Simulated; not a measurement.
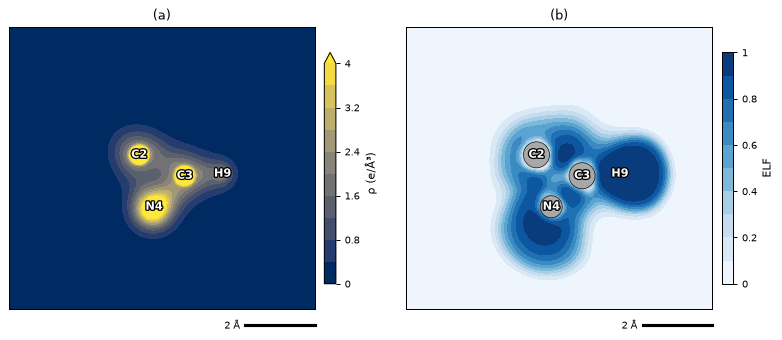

Figure 1: C$_{3}$H$_{5}$N. (a) electron density; (b) ELF on the plane of atoms N4, C3 and H9. Grey discs cover the atomic cores in the ELF map.

These are results of RKS PBE/def2-mTZVP, not measurements.

```xyz
9

C    -0.3623    1.0481    0.0860
C     0.3126   -0.2256   -0.3505
C    -0.0786   -0.9750   -1.5319
N     0.9529   -0.2848   -1.7759
H    -0.9038    1.5188   -0.7469
H    -1.0857    0.8516    0.8941
H     0.3736    1.7735    0.4677
H     0.8996   -0.7387    0.4209
H    -0.7434   -1.6590   -2.0661
```

Describe what can be read from this map.

Atoms in the plane: C, N and H.
C–N (1.26 Å): ρ at the midpoint is about 2.8 e/Å³; the ELF peaks at about 0.90 between the atoms: a short, multiple covalent bond.
C–C (1.45 Å): ρ is about 1.7 e/Å³ halfway; the ELF peaks at about 0.85 between the atoms, as expected for localised, covalent bonding.
C–H (1.09 Å): ρ is about 2 e/Å³ halfway; the ELF climbs to about 1 towards the hydrogen, as it does in any bond to H; a covalent bond by its length.
The ELF also peaks beside N4, away from the bonds: lone-pair regions.

Timing: the PBE/def2-mTZVP relaxation behind this (9 atoms in its input) took 26 s of wall time on one thread of Arm Neoverse V1, with a peak memory of 0.15 GiB. Launch command: `dft run input.yaml --threads 1 --pin off --max-ram 2048MiB --backend cpu --events-out ev --progress --plain --runs-dir out`. The host was shared, and the program was a development build.
